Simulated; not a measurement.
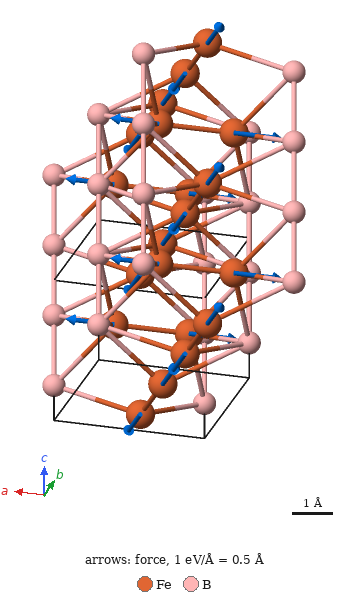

Starting geometry of crystalline Fe2B (a generated structure, set up in P4_2/mmc) (coarse preliminary run) with the computed forces as blue arrows. The picture is a ball-and-stick view of the cell of the calculation, repeated 1 × 2 × 2 with one cell outlined, seen from a free direction.

Computed with DFT PBE, scalar-relativistic, plane waves, PAW. Set-up: plane-wave cutoff 420 eV; k-point mesh 4 × 4 × 4; occupations gaussian; smearing width 0.1 eV; collinear spin; cell and atoms relaxed; force threshold 0.04 eV/Å; at most 70 steps.

> What follows when this structure is relaxed?

It isn't relaxed: the largest force vector, on Fe atoms, is 2.58 eV/Å. The atoms end up moving mostly along the starting forces (cosine between the two patterns 1.00). After 7 accepted moves (9 points after the start) the energy has fallen by 182 meV per atom. The largest force component goes from 2.6 to 0.025 eV/Å. The pressure goes from −0.12 to 0.12 GPa. The SCF was repeated twice at an unchanged geometry on a basis and grid sized afresh for the cell, which shifted the energy by 3.4 meV per atom at most. The largest moves relative to the cell, 0.091 Å, are those of Fe atoms. B stays in place. The volume changes by −1.3 %, with a = b 3.982 → 4.277 Å (+7.4 %), c 3.883 → 3.321 Å (−14.5 %). Near-neighbour distances that change, for instance: Fe–Fe 1.994 → 2.325 Å, B–B 1.941 → 1.661 Å, B–Fe 2.428 → 2.493 Å, Fe–Fe 2.400 → 2.337 Å. Bond angles that change, for instance: B–Fe–B 110.2° → 118.1°, B–Fe–B 131.7° → 133.9°. The space group stays P4_2/mmc (No. 131). The program noted that the starting moments weren't kept. The run may lie on a higher electronic state than the lowest, so the end point isn't shown to be the ground-state structure. The run took 7.8 min on 1 thread of Intel(R) Xeon(R) Processor @ 2.50GHz (Skylake/Cascade Lake), on a shared host, peak memory 0.47 GiB.

Limits of the set-up: the k-point mesh is coarse for a cell with partly filled bands.
